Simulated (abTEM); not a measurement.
# High-resolution microscope picture of GaNi along [110]

GaNi, cubic, space group Pm3̄m (No. 221), with a = 2.927 Å. Simulated picture (abTEM, multislice) for a parallel beam of 300 keV electrons through 12 Å of crystal, with a spherical aberration of 10 µm and a 35 mrad aperture. Underfocus counts as positive. On the right, the intensity at the marked columns in five pictures at separate settings of the focus.

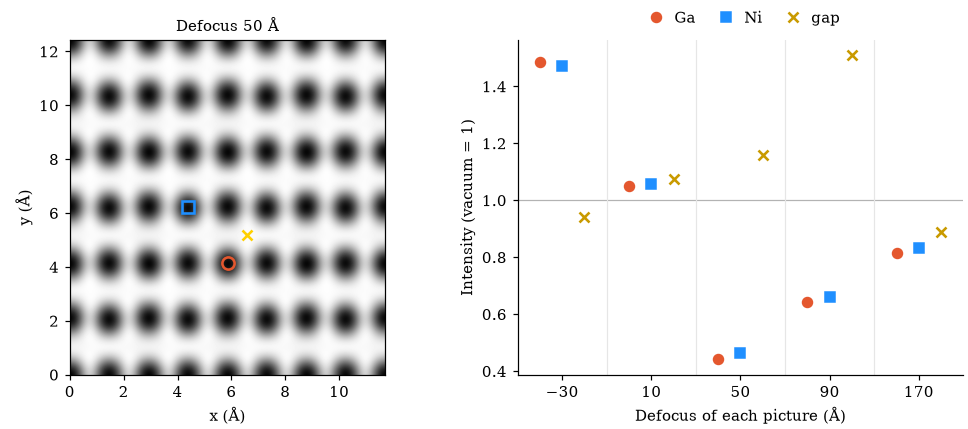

The Ga column is dark at a defocus of 50 Å (0.44 of the vacuum level) and bright at −30 Å (1.48). So a spot's brightness alone doesn't tell whether an atom sits there. In the picture shown, the darkest of these places is the Ga column (0.44) and the brightest the gap (1.16). Whether GaNi takes this structure at room conditions isn't tested here.

Cost of the run (abTEM, HRTEM image, GaNi): 6.5 s of wall time on 1 thread of Arm Neoverse N1, shared host.
